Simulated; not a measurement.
## Electronic structure of CO2···H2Te (SMILES O=C=O.[TeH2]) in real space

Input file:

```
crystal:
  periodic: [false, false, false]
  atoms:
    - {symbol: O, position_ang: [0.756612, 0.968643, -1.891017]}
    - {symbol: C, position_ang: [0.049041, 0.054055, -1.926943]}
    - {symbol: O, position_ang: [-0.661409, -0.857318, -1.982855]}
    - {symbol: Te, position_ang: [0.545608, -0.523520, 1.753708]}
    - {symbol: H, position_ang: [-1.081367, -0.735536, 1.973937]}
    - {symbol: H, position_ang: [0.391516, 1.093478, 2.073169]}
basis:
  gaussian: {orbitals: "def2-TZVPPD.json"}
hamiltonian: {xc: pbe0, dispersion: d4}
output: {orbitals: {seedname: orbitals}}
```

Run with:

```sh
dft run in.yaml --threads 4 --pin off --events-out ev --progress --plain --max-ram 9574MiB
```

Geometry: PBE0-D4/def2-TZVP; core potentials replace the inner electrons of Te.

Theory: RKS PBE0-D4/def2-TZVPPD.

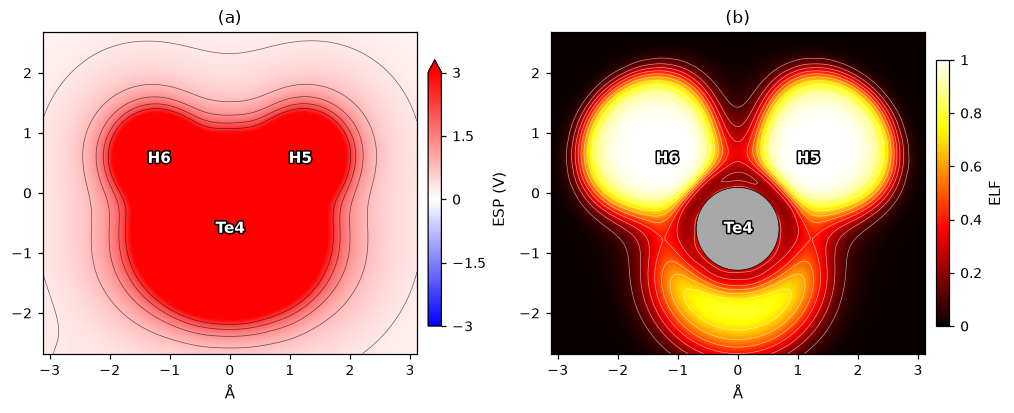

Figure 1. (a) molecular electrostatic potential; (b) electron localisation function on the plane of atoms H5, Te4 and H6. Grey discs cover the atomic cores in the ELF map.

> Read the bonding off the picture.

The section cuts through Te and H sites.
Te–H (1.66 Å): the ELF climbs to about 1 towards the hydrogen, as it does in any bond to H.
The ELF also peaks beside Te4, away from the bonds: lone-pair regions.
The potential has no marked negative region in this plane.

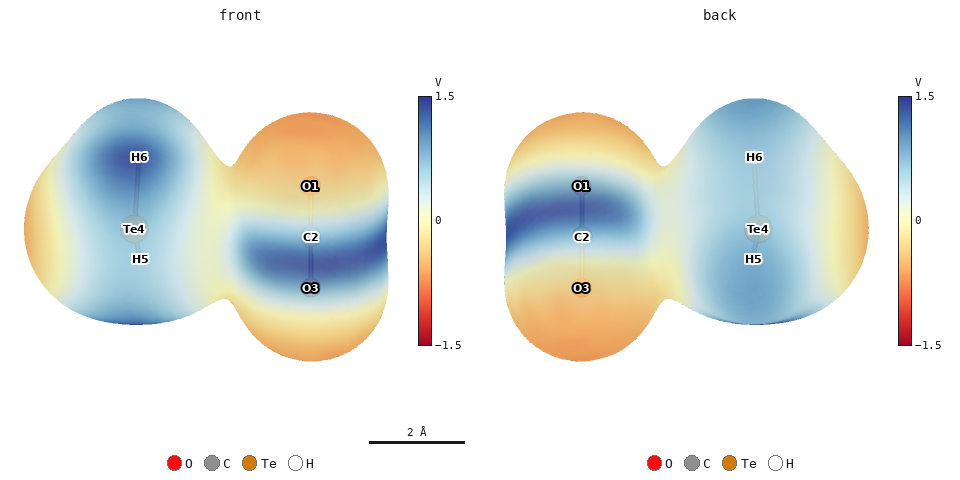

Figure 2. The molecular electrostatic potential painted on the density surface at 0.002 e/bohr³, seen from the front and from behind; red is negative and blue positive.

> Where is the surface potential most negative and most positive?

The most negative region (about −0.7 V, or −16 kcal/mol for a unit charge) lies over O1 and O3, the most positive (about +1.4 V, or +32 kcal/mol for a unit charge) over C2 and Te4.

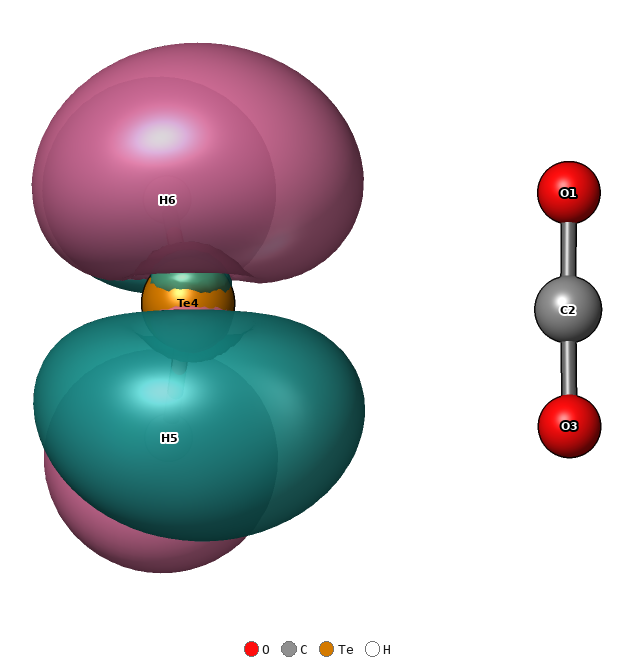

Figure 3. The LUMO at ±0.08 Å⁻³ᐟ² (teal and pink are the two phases), seen at a tilt.

> Where does this orbital lie, and at what energy?

It lies mainly on Te4 (about 70 %), H5 (about 15 %) and H6 (about 15 %). Its energy is −0.85 eV.

Timing: the PBE0-D4/def2-TZVPPD run behind this (6 atoms in its input) took 1.7 s (wall time) on 4 threads of Arm Neoverse V2. The host was shared, and the program was a development build.
